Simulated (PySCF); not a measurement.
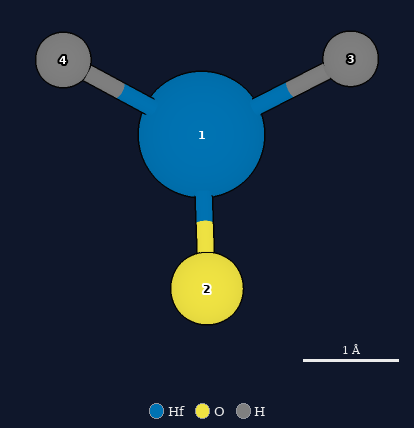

**Figure 1.** The input geometry (ball-and-stick view, seen on its broad side; atoms are numbered from 1 in the order of the input). Sticks mark near contacts. Bond lengths as drawn: Hf–O 1.74 Å and H–Hf 1.86 Å.

# Run report: HfOH2, frequency calculation

System: HfOH2.
Method: RKS-based PBE0, Hf def2-TZVP with ECP60, O def2-TZVP, H def2-TZVP; non-relativistic Hamiltonian with a scalar-relativistic core potential; density fitting (PySCF 2.14.0).

Input:
```python
from pyscf import gto, scf, dft
mol = gto.M(atom='''
Hf     0.060234     0.104316    -0.063217
O     -0.735733    -1.274178     0.632455
H      1.785328     0.057768     0.639251
H     -0.842475     1.575109     0.639251''',
    basis={'Hf': 'def2-TZVP', 'O': 'def2-TZVP', 'H': 'def2-TZVP'},
    ecp={'Hf': 'def2-TZVP'},
    charge=0, spin=0)
mf = dft.RKS(mol, xc='PBE0')
mf.grids.atom_grid = (75, 302)
aux = {'Hf': 'def2-universal-JKFIT', 'O': 'def2-universal-JKFIT', 'H': 'def2-universal-JKFIT'}
mf = mf.density_fit(auxbasis=aux)
mf.conv_tol = 1e-09
mf.diis_space = 10
mf.max_cycle = 60
mf.verbose = 4
mf.kernel()
```

The script is an equivalent of the set-up of the self-consistent field. The run itself was carried out by a driver, which started from the orbitals of the step before it where there was one and computed the further properties.

Launched with:
```bash
OMP_NUM_THREADS=2 python axn.py task.json out
```

Log:
```
init E= -124.360349060642
  HOMO = -0.28868251185013  LUMO = -0.0997199302580114  gap/eV = 5.14193
cycle= 1 E= -124.360349060639  delta_E= 3.3e-12  |g|= 5.79e-06  |ddm|= 3.99e-06
  HOMO = -0.288682242162178  LUMO = -0.0997193591323615  gap/eV = 5.14194
Extra cycle  E= -124.360349060583  delta_E= 5.56e-11  |g|= 1.74e-05  |ddm|= 1.08e-05
converged SCF energy = -124.360349060583
```

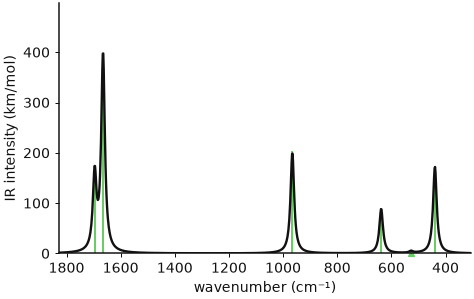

**Figure 2.** Harmonic infrared spectrum, unscaled: sticks (degenerate modes added up, dark ones marked on the axis) with a Lorentzian envelope of 16 cm⁻¹ full width, scaled to the tallest stick. 6 modes from 439 to 1696 cm⁻¹, none imaginary. The strongest line is at 1665 cm⁻¹ (397 km/mol). All modes, in cm⁻¹ (km/mol): 439 (175), 527 (3.8), 638 (90), 966 (203), 1665 (397), 1696 (152).

Results in brief:

| quantity | value |
| --- | --- |
| outcome | converged |
| total energy | −124.360349 hartree |
| HOMO | −7.86 eV |
| LUMO | −2.71 eV |
| zero-point energy | 0.013512 hartree |
| dipole moment | 5.90 D |
| wavenumbers, lowest and highest | 439 and 1696 cm⁻¹ |
| hardware | 2 threads of Arm Neoverse N1, 98 GiB of memory available, shared host |
| wall time | 45 s (CPU time 79 s) |
| peak memory | 0.96 GiB |
